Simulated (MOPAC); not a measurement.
Geometry relaxation, with input and output: C2H7GaOS (charge +1) (part 1 of 3)

System: C2H7GaOS, charge +1, multiplicity 2.
Method: PM3, unrestricted (MOPAC 23.2.5).

The geometry was optimised with PM3.

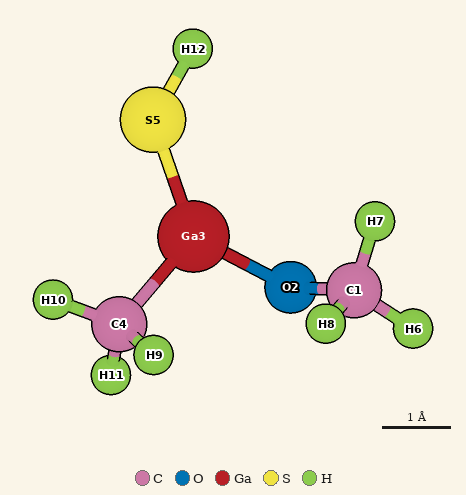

**Figure 1.** The input geometry (ball-and-stick view, seen at a tilt; atoms are numbered from 1 in the order of the input). Sticks mark near contacts.

## Input (mol.mop)
```
PM3 CYCLES=300 CHARGE=1 DISP DOUBLET GNORM=0.05 UHF THREADS=1 AUX(PRECISION=6)
C2H7GaOS, PM3

C     -1.718718 1     0.256906 1    -0.456260 1
O     -1.046110 1    -0.832976 1     0.029070 1
Ga     0.416560 1    -0.150583 1     0.807356 1
C      1.799719 1    -0.089128 1    -0.396089 1
S      0.786936 1     0.324919 1     2.533842 1
H     -2.567135 1    -0.083822 1    -1.061823 1
H     -2.086051 1     0.880513 1     0.374416 1
H     -1.048511 1     0.877468 1    -1.082703 1
H      1.563522 1     0.669133 1    -1.150469 1
H      2.769269 1     0.134266 1     0.051102 1
H      1.836863 1    -1.077703 1    -0.871127 1
H     -0.019560 1     0.315398 1     3.537709 1
```

Hardware: 1 thread of Arm Neoverse V2, 24 GiB of memory available, shared host.

Launch command:
```bash
mopac mol.mop
```

## What the program printed
```
MOPAC v23.2.5
PM3 CALCULATION RESULTS

 *  PM3        - The PM3 Hamiltonian to be used
 *  DOUBLET    - SPIN STATE DEFINED AS A DOUBLET
 *  UHF        - UNRESTRICTED HARTREE-FOCK CALCULATION
 *
 *
 *
 *                 CHARGE ON SYSTEM = +1
 *
 *
 *
 *  THREADS=1  - MULTI-THREADING NOT USED
 *  CYCLES=    - DO A MAXIMUM OF 300 STEPS
 *  GNORM      - EXIT WHEN GRADIENT NORM DROPS BELOW 0.050
 *  AUX        - OUTPUT AUXILIARY INFORMATION
 *  DISP       - PRINT DISPERSION AND HYDROGEN BOND ENERGIES
PM3 CYCLES=300 CHARGE=1 DISP DOUBLET GNORM=0.05 UHF THREADS=1 AUX(PRECISION=6)
 C2H7GaOS, PM3

   ATOM   CHEMICAL          X               Y               Z
  NUMBER   SYMBOL      (ANGSTROMS)     (ANGSTROMS)     (ANGSTROMS)

     1       C         -1.71871800  *   0.25690600  *  -0.45626000  *
     2       O         -1.04611000  *  -0.83297600  *   0.02907000  *
     3      Ga          0.41656000  *  -0.15058300  *   0.80735600  *
     4       C          1.79971900  *  -0.08912800  *  -0.39608900  *
     5       S          0.78693600  *   0.32491900  *   2.53384200  *
     6       H         -2.56713500  *  -0.08382200  *  -1.06182300  *
     7       H         -2.08605100  *   0.88051300  *   0.37441600  *
     8       H         -1.04851100  *   0.87746800  *  -1.08270300  *
     9       H          1.56352200  *   0.66913300  *  -1.15046900  *
    10       H          2.76926900  *   0.13426600  *   0.05110200  *
    11       H          1.83686300  *  -1.07770300  *  -0.87112700  *
    12       H         -0.01956000  *   0.31539800  *   3.53770900  *

          CARTESIAN COORDINATES

    NO.       ATOM           X           Y           Z

     1         C         -1.7187      0.2569     -0.4563
     2         O         -1.0461     -0.8330      0.0291
     3        Ga          0.4166     -0.1506      0.8074
     4         C          1.7997     -0.0891     -0.3961
     5         S          0.7869      0.3249      2.5338
     6         H         -2.5671     -0.0838     -1.0618
     7         H         -2.0861      0.8805      0.3744
     8         H         -1.0485      0.8775     -1.0827
     9         H          1.5635      0.6691     -1.1505
    10         H          2.7693      0.1343      0.0511
    11         H          1.8369     -1.0777     -0.8711
    12         H         -0.0196      0.3154      3.5377

           Empirical Formula: C2 H7 O Ga S  =    12 atoms

      MOLECULAR POINT GROUP   :   C1

 DOUBLET STATE CALCULATION

          UHF CALCULATION, NO. OF ALPHA ELECTRONS =   15
                           NO. OF BETA  ELECTRONS =   14

          Geometry optimization using EF

          DIAGONAL MATRIX USED AS START HESSIAN
```

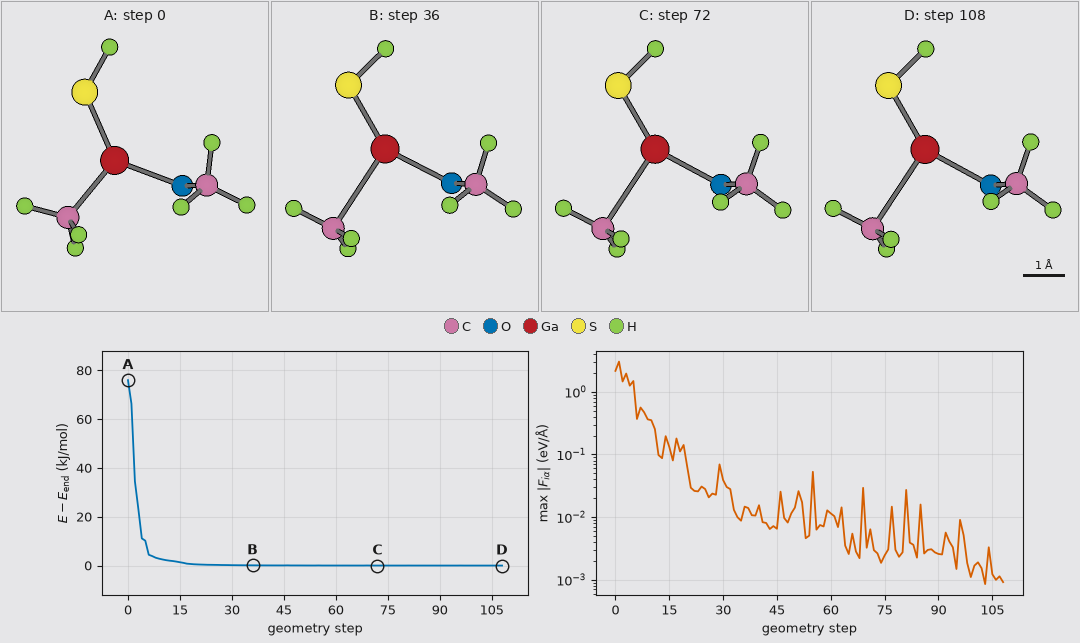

**Figure 2.** Frames of the relaxation (ball-and-stick view, seen at a tilt) above the curves, on which the letters mark them (steps are counted from 0).

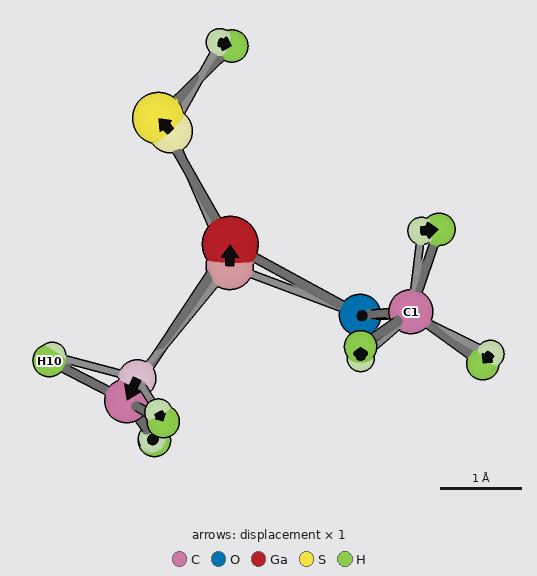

**Figure 3.** Start (faint) and end (solid) with the displacements as black arrows, at true length (ball-and-stick view, seen at a tilt). The two geometries are laid on each other by the best rigid fit. The energy falls by 76.0 kJ/mol in 108 geometry steps. Largest force component: 2.2 eV/Å at the start, 0.00092 eV/Å at the end. The atom that moves furthest after the best rigid fit is C4 (0.31 Å). Largest moves by element: C 0.31 Å, Ga 0.27 Å, H 0.23 Å, S 0.22 Å, O 0.11 Å. Among the contacts that change: Ga3–C4 1.834 → 2.348 Å, O2–Ga3 1.792 → 1.844 Å, S5–H12 1.288 → 1.333 Å, C1–O2 1.370 → 1.339 Å. Among the angles that change: Ga3–S5–H12 127.4° → 105.3°, Ga3–C4–H10 114.1° → 96.0°, O2–Ga3–C4 110.1° → 95.8°. (Atoms are counted from 1 in the order of the input.)

```
 CYCLE:     1 TIME:   0.008 TIME LEFT:  2.00D  GRAD.:   101.725 HEAT:  151.8059
 CYCLE:     2 TIME:   0.000 TIME LEFT:  2.00D  GRAD.:   163.193 HEAT:  149.5019
 CYCLE:     3 TIME:   0.008 TIME LEFT:  2.00D  GRAD.:    81.937 HEAT:  141.9014
 CYCLE:     4 TIME:   0.008 TIME LEFT:  2.00D  GRAD.:    88.681 HEAT:  139.1803
 CYCLE:     5 TIME:   0.000 TIME LEFT:  2.00D  GRAD.:    60.017 HEAT:  136.3022
 CYCLE:     6 TIME:   0.008 TIME LEFT:  2.00D  GRAD.:    68.352 HEAT:  136.0785
 CYCLE:     7 TIME:   0.008 TIME LEFT:  2.00D  GRAD.:    24.478 HEAT:  134.6994
 CYCLE:     8 TIME:   0.000 TIME LEFT:  2.00D  GRAD.:    24.549 HEAT:  134.5693
 CYCLE:     9 TIME:   0.008 TIME LEFT:  2.00D  GRAD.:    20.342 HEAT:  134.4086
 CYCLE:    10 TIME:   0.000 TIME LEFT:  2.00D  GRAD.:    18.816 HEAT:  134.3130
 CYCLE:    11 TIME:   0.008 TIME LEFT:  2.00D  GRAD.:    15.523 HEAT:  134.2367
 CYCLE:    12 TIME:   0.000 TIME LEFT:  2.00D  GRAD.:     9.707 HEAT:  134.1694
 CYCLE:    13 TIME:   0.000 TIME LEFT:  2.00D  GRAD.:     5.192 HEAT:  134.1196
 CYCLE:    14 TIME:   0.008 TIME LEFT:  2.00D  GRAD.:     5.077 HEAT:  134.0814
 CYCLE:    15 TIME:   0.000 TIME LEFT:  2.00D  GRAD.:     7.219 HEAT:  134.0282
 CYCLE:    16 TIME:   0.000 TIME LEFT:  2.00D  GRAD.:     6.486 HEAT:  133.9657
 CYCLE:    17 TIME:   0.008 TIME LEFT:  2.00D  GRAD.:     4.614 HEAT:  133.9065
 CYCLE:    18 TIME:   0.000 TIME LEFT:  2.00D  GRAD.:     6.417 HEAT:  133.8279
 CYCLE:    19 TIME:   0.000 TIME LEFT:  2.00D  GRAD.:     4.140 HEAT:  133.7987
 CYCLE:    20 TIME:   0.008 TIME LEFT:  2.00D  GRAD.:     6.077 HEAT:  133.7691
 CYCLE:    21 TIME:   0.008 TIME LEFT:  2.00D  GRAD.:     3.740 HEAT:  133.7532
 CYCLE:    22 TIME:   0.000 TIME LEFT:  2.00D  GRAD.:     1.687 HEAT:  133.7399
 CYCLE:    23 TIME:   0.000 TIME LEFT:  2.00D  GRAD.:     1.166 HEAT:  133.7285
 CYCLE:    24 TIME:   0.008 TIME LEFT:  2.00D  GRAD.:     1.390 HEAT:  133.7171
 CYCLE:    25 TIME:   0.000 TIME LEFT:  2.00D  GRAD.:     1.197 HEAT:  133.7139
 CYCLE:    26 TIME:   0.008 TIME LEFT:  2.00D  GRAD.:     1.419 HEAT:  133.7083
 CYCLE:    27 TIME:   0.000 TIME LEFT:  2.00D  GRAD.:     1.445 HEAT:  133.7033
 CYCLE:    28 TIME:   0.008 TIME LEFT:  2.00D  GRAD.:     1.471 HEAT:  133.6947
 CYCLE:    29 TIME:   0.000 TIME LEFT:  2.00D  GRAD.:     1.358 HEAT:  133.6917
 CYCLE:    30 TIME:   0.008 TIME LEFT:  2.00D  GRAD.:     2.640 HEAT:  133.6874
 CYCLE:    31 TIME:   0.000 TIME LEFT:  2.00D  GRAD.:     1.481 HEAT:  133.6787
 CYCLE:    32 TIME:   0.008 TIME LEFT:  2.00D  GRAD.:     1.169 HEAT:  133.6766
 CYCLE:    33 TIME:   0.000 TIME LEFT:  2.00D  GRAD.:     1.272 HEAT:  133.6720
 CYCLE:    34 TIME:   0.000 TIME LEFT:  2.00D  GRAD.:     0.672 HEAT:  133.6701
 CYCLE:    35 TIME:   0.008 TIME LEFT:  2.00D  GRAD.:     0.587 HEAT:  133.6683
 CYCLE:    36 TIME:   0.000 TIME LEFT:  2.00D  GRAD.:     0.629 HEAT:  133.6667
 CYCLE:    37 TIME:   0.008 TIME LEFT:  2.00D  GRAD.:     0.806 HEAT:  133.6631
 CYCLE:    38 TIME:   0.000 TIME LEFT:  2.00D  GRAD.:     0.881 HEAT:  133.6615
 CYCLE:    39 TIME:   0.008 TIME LEFT:  2.00D  GRAD.:     0.705 HEAT:  133.6590
 CYCLE:    40 TIME:   0.000 TIME LEFT:  2.00D  GRAD.:     0.639 HEAT:  133.6569
 CYCLE:    41 TIME:   0.008 TIME LEFT:  2.00D  GRAD.:     0.698 HEAT:  133.6557
 CYCLE:    42 TIME:   0.000 TIME LEFT:  2.00D  GRAD.:     0.478 HEAT:  133.6552
 CYCLE:    43 TIME:   0.008 TIME LEFT:  2.00D  GRAD.:     0.423 HEAT:  133.6545
 CYCLE:    44 TIME:   0.000 TIME LEFT:  2.00D  GRAD.:     0.378 HEAT:  133.6540
 CYCLE:    45 TIME:   0.000 TIME LEFT:  2.00D  GRAD.:     0.419 HEAT:  133.6532
 CYCLE:    46 TIME:   0.008 TIME LEFT:  2.00D  GRAD.:     0.379 HEAT:  133.6528
 CYCLE:    47 TIME:   0.000 TIME LEFT:  2.00D  GRAD.:     1.482 HEAT:  133.6600
 CYCLE:    48 TIME:   0.008 TIME LEFT:  2.00D  GRAD.:     0.464 HEAT:  133.6519
 CYCLE:    49 TIME:   0.000 TIME LEFT:  2.00D  GRAD.:     0.423 HEAT:  133.6516
 CYCLE:    50 TIME:   0.008 TIME LEFT:  2.00D  GRAD.:     0.572 HEAT:  133.6511
 CYCLE:    51 TIME:   0.000 TIME LEFT:  2.00D  GRAD.:     0.652 HEAT:  133.6504
 CYCLE:    52 TIME:   0.008 TIME LEFT:  2.00D  GRAD.:     1.065 HEAT:  133.6486
 CYCLE:    53 TIME:   0.000 TIME LEFT:  2.00D  GRAD.:     0.652 HEAT:  133.6475
 CYCLE:    54 TIME:   0.000 TIME LEFT:  2.00D  GRAD.:     0.282 HEAT:  133.6464
 CYCLE:    55 TIME:   0.008 TIME LEFT:  2.00D  GRAD.:     0.250 HEAT:  133.6460
 CYCLE:    56 TIME:   0.000 TIME LEFT:  2.00D  GRAD.:     2.291 HEAT:  133.6522
 CYCLE:    57 TIME:   0.008 TIME LEFT:  2.00D  GRAD.:     0.386 HEAT:  133.6457
 CYCLE:    58 TIME:   0.000 TIME LEFT:  2.00D  GRAD.:     0.438 HEAT:  133.6455
 CYCLE:    59 TIME:   0.000 TIME LEFT:  2.00D  GRAD.:     0.311 HEAT:  133.6453
 CYCLE:    60 TIME:   0.008 TIME LEFT:  2.00D  GRAD.:     0.626 HEAT:  133.6449
 CYCLE:    61 TIME:   0.000 TIME LEFT:  2.00D  GRAD.:     0.566 HEAT:  133.6449
 CYCLE:    62 TIME:   0.008 TIME LEFT:  2.00D  GRAD.:     0.509 HEAT:  133.6445
 CYCLE:    63 TIME:   0.000 TIME LEFT:  2.00D  GRAD.:     0.358 HEAT:  133.6442
 CYCLE:    64 TIME:   0.000 TIME LEFT:  2.00D  GRAD.:     0.849 HEAT:  133.6447
 CYCLE:    65 TIME:   0.008 TIME LEFT:  2.00D  GRAD.:     0.197 HEAT:  133.6437
 CYCLE:    66 TIME:   0.000 TIME LEFT:  2.00D  GRAD.:     0.160 HEAT:  133.6435
 CYCLE:    67 TIME:   0.008 TIME LEFT:  2.00D  GRAD.:     0.351 HEAT:  133.6438
 CYCLE:    68 TIME:   0.000 TIME LEFT:  2.00D  GRAD.:     0.129 HEAT:  133.6431
 CYCLE:    69 TIME:   0.000 TIME LEFT:  2.00D  GRAD.:     0.124 HEAT:  133.6430
 CYCLE:    70 TIME:   0.008 TIME LEFT:  2.00D  GRAD.:     1.327 HEAT:  133.6488
 CYCLE:    71 TIME:   0.008 TIME LEFT:  2.00D  GRAD.:     0.186 HEAT:  133.6430
 CYCLE:    72 TIME:   0.000 TIME LEFT:  2.00D  GRAD.:     0.291 HEAT:  133.6433
 CYCLE:    73 TIME:   0.008 TIME LEFT:  2.00D  GRAD.:     0.160 HEAT:  133.6429
 CYCLE:    74 TIME:   0.000 TIME LEFT:  2.00D  GRAD.:     0.126 HEAT:  133.6428
 CYCLE:    75 TIME:   0.008 TIME LEFT:  2.00D  GRAD.:     0.103 HEAT:  133.6428
 CYCLE:    76 TIME:   0.000 TIME LEFT:  2.00D  GRAD.:     0.136 HEAT:  133.6429
 CYCLE:    77 TIME:   0.000 TIME LEFT:  2.00D  GRAD.:     0.128 HEAT:  133.6428
 CYCLE:    78 TIME:   0.008 TIME LEFT:  2.00D  GRAD.:     0.566 HEAT:  133.6428
 CYCLE:    79 TIME:   0.000 TIME LEFT:  2.00D  GRAD.:     0.195 HEAT:  133.6428
 CYCLE:    80 TIME:   0.008 TIME LEFT:  2.00D  GRAD.:     0.147 HEAT:  133.6427
 CYCLE:    81 TIME:   0.000 TIME LEFT:  2.00D  GRAD.:     0.153 HEAT:  133.6426
 CYCLE:    82 TIME:   0.000 TIME LEFT:  2.00D  GRAD.:     1.287 HEAT:  133.6448
 CYCLE:    83 TIME:   0.008 TIME LEFT:  2.00D  GRAD.:     0.189 HEAT:  133.6425
 CYCLE:    84 TIME:   0.000 TIME LEFT:  2.00D  GRAD.:     0.165 HEAT:  133.6424
 CYCLE:    85 TIME:   0.008 TIME LEFT:  2.00D  GRAD.:     0.105 HEAT:  133.6423
 CYCLE:    86 TIME:   0.000 TIME LEFT:  2.00D  GRAD.:     0.822 HEAT:  133.6430
 CYCLE:    87 TIME:   0.000 TIME LEFT:  2.00D  GRAD.:     0.161 HEAT:  133.6422
 CYCLE:    88 TIME:   0.008 TIME LEFT:  2.00D  GRAD.:     0.196 HEAT:  133.6421
 CYCLE:    89 TIME:   0.000 TIME LEFT:  2.00D  GRAD.:     0.179 HEAT:  133.6420
 CYCLE:    90 TIME:   0.000 TIME LEFT:  2.00D  GRAD.:     0.108 HEAT:  133.6417
 CYCLE:    91 TIME:   0.008 TIME LEFT:  2.00D  GRAD.:     0.157 HEAT:  133.6416
 CYCLE:    92 TIME:   0.000 TIME LEFT:  2.00D  GRAD.:     0.158 HEAT:  133.6415
 CYCLE:    93 TIME:   0.008 TIME LEFT:  2.00D  GRAD.:     0.253 HEAT:  133.6420
 CYCLE:    94 TIME:   0.000 TIME LEFT:  2.00D  GRAD.:     0.163 HEAT:  133.6415
 CYCLE:    95 TIME:   0.008 TIME LEFT:  2.00D  GRAD.:     0.142 HEAT:  133.6418
 CYCLE:    96 TIME:   0.000 TIME LEFT:  2.00D  GRAD.:     0.091 HEAT:  133.6415
 CYCLE:    97 TIME:   0.000 TIME LEFT:  2.00D  GRAD.:     0.538 HEAT:  133.6448
 CYCLE:    98 TIME:   0.008 TIME LEFT:  2.00D  GRAD.:     0.242 HEAT:  133.6414
 CYCLE:    99 TIME:   0.000 TIME LEFT:  2.00D  GRAD.:     0.094 HEAT:  133.6415
 CYCLE:   100 TIME:   0.008 TIME LEFT:  2.00D  GRAD.:     0.066 HEAT:  133.6414
 CYCLE:   101 TIME:   0.000 TIME LEFT:  2.00D  GRAD.:     0.106 HEAT:  133.6414
 CYCLE:   102 TIME:   0.008 TIME LEFT:  2.00D  GRAD.:     0.107 HEAT:  133.6414
 CYCLE:   103 TIME:   0.000 TIME LEFT:  2.00D  GRAD.:     0.089 HEAT:  133.6414
 CYCLE:   104 TIME:   0.000 TIME LEFT:  2.00D  GRAD.:     0.061 HEAT:  133.6414
 CYCLE:   105 TIME:   0.008 TIME LEFT:  2.00D  GRAD.:     0.161 HEAT:  133.6414
 CYCLE:   106 TIME:   0.000 TIME LEFT:  2.00D  GRAD.:     0.059 HEAT:  133.6414
 CYCLE:   107 TIME:   0.008 TIME LEFT:  2.00D  GRAD.:     0.052 HEAT:  133.6414
 CYCLE:   108 TIME:   0.000 TIME LEFT:  2.00D  GRAD.:     0.059 HEAT:  133.6413
 CYCLE:   109 TIME:   0.000 TIME LEFT:  2.00D  GRAD.:     0.039 HEAT:  133.6413

     GRADIENT =  0.03897 IS LESS THAN CUTOFF =  0.05000

 -------------------------------------------------------------------------------
 PM3 CYCLES=300 CHARGE=1 DISP DOUBLET GNORM=0.05 UHF THREADS=1 AUX(PRECISION=6)
 C2H7GaOS, PM3

     GEOMETRY OPTIMISED USING EIGENVECTOR FOLLOWING (EF).
     SCF FIELD WAS ACHIEVED

                              PM3 CALCULATION

          FINAL HEAT OF FORMATION =        133.64134 KCAL/MOL =     559.15535 KJ/MOL

          TOTAL ENERGY            =     -20229.55211 KCAL/MOL = ELECTRONIC ENERGY + CORE-CORE REPULSION
          ENERGY OF ATOMS         =      20363.19344 KCAL/MOL
                              SUM =        133.64134 KCAL/MOL
          DISPERSION ENERGY       =          0.00000 KCAL/MOL
                              SUM =        133.64134 KCAL/MOL = FINAL HEAT OF FORMATION

          TOTAL ENERGY            =       -877.23641 EV
          ELECTRONIC ENERGY       =      -2827.08072 EV
          CORE-CORE REPULSION     =       1949.84431 EV
          COSMO AREA              =        143.18 SQUARE ANGSTROMS
          COSMO VOLUME            =        133.89 CUBIC ANGSTROMS

          GRADIENT NORM           =          0.03897          =       0.01125 PER ATOM
          IONIZATION POTENTIAL    =         14.690725 EV
          ALPHA SOMO LUMO (EV)    =        -14.997 -6.872
          BETA  SOMO LUMO (EV)    =        -14.691 -6.777
          NO. OF ALPHA ELECTRONS  =         15
          NO. OF BETA  ELECTRONS  =         14
          MOLECULAR WEIGHT        =        148.8717         POINT GROUP:  C1

          MOLECULAR DIMENSIONS (Angstroms)

            Atom       Atom       Distance
            H    10    H     6     5.39482
            H    12    H     9     5.01346
            H     8    H    11     2.38805

          SCF CALCULATIONS        =        115

          WALL-CLOCK TIME         =      0.391 SECONDS
          COMPUTATION TIME        =      0.259 SECONDS

   ATOM   CHEMICAL          X               Y               Z
  NUMBER   SYMBOL      (ANGSTROMS)     (ANGSTROMS)     (ANGSTROMS)

     1       C         -1.74131246  *   0.26121970  *  -0.49859590  *
     2       O         -1.02316969  *  -0.78210604  *  -0.06381065  *
     3      Ga          0.33206016  *  -0.09981004  *   0.98496150  *
     4       C          1.97504637  *  -0.14888603  *  -0.69105943  *
     5       S          0.86793020  *   0.34783506  *   2.64711997  *
     6       H         -2.45475590  *  -0.19829079  *  -1.21549181  *
     7       H         -2.32088866  *   0.71544474  *   0.32128892  *
     8       H         -1.10603113  *   0.98822304  *  -1.03285114  *
     9       H          1.51397411  *   0.61627108  *  -1.30283412  *
    10       H          2.80219952  *   0.12141584  *  -0.04660144  *
    11       H          1.82183740  *  -1.19179698  *  -0.94110969  *
    12       H         -0.18051863  *   0.10113528  *   3.43297574  *

                             CARTESIAN COORDINATES

   1    C       -1.741312458     0.261219704    -0.498595895
   2    O       -1.023169686    -0.782106043    -0.063810654
   3   Ga        0.332060158    -0.099810044     0.984961505
   4    C        1.975046365    -0.148886028    -0.691059429
   5    S        0.867930202     0.347835056     2.647119970
   6    H       -2.454755895    -0.198290789    -1.215491813
   7    H       -2.320888664     0.715444744     0.321288917
   8    H       -1.106031126     0.988223037    -1.032851139
   9    H        1.513974111     0.616271075    -1.302834124
  10    H        2.802199519     0.121415844    -0.046601444
  11    H        1.821837397    -1.191796983    -0.941109688
  12    H       -0.180518634     0.101135278     3.432975737

           Empirical Formula: C2 H7 O Ga S  =    12 atoms

      MOLECULAR POINT GROUP   :   C1

          ALPHA EIGENVALUES
 -43.49577 -34.33281 -32.70154 -30.94533 -22.78092 -21.56111 -21.21220 -19.94910
 -19.36693 -19.14599 -18.24427 -16.56955 -16.03620 -15.82980 -14.99658  -6.87215
  -6.22724  -6.03003  -5.50591  -4.12845  -1.80420  -1.52561  -0.96579  -0.90011
  -0.45093  -0.36704  -0.23078

           BETA EIGENVALUES
 -43.76984 -32.91611 -31.37100 -30.37812 -23.41630 -21.98506 -21.76991 -19.97946
 -18.99166 -18.78619 -17.42489 -16.90084 -16.41798 -14.69072  -6.77673  -5.87654
  -5.81395  -5.74852  -4.21802  -3.61730  -1.89935  -1.21454  -1.04069  -0.80245
  -0.43581  -0.00076   0.07309

              NET ATOMIC CHARGES AND DIPOLE CONTRIBUTIONS
```
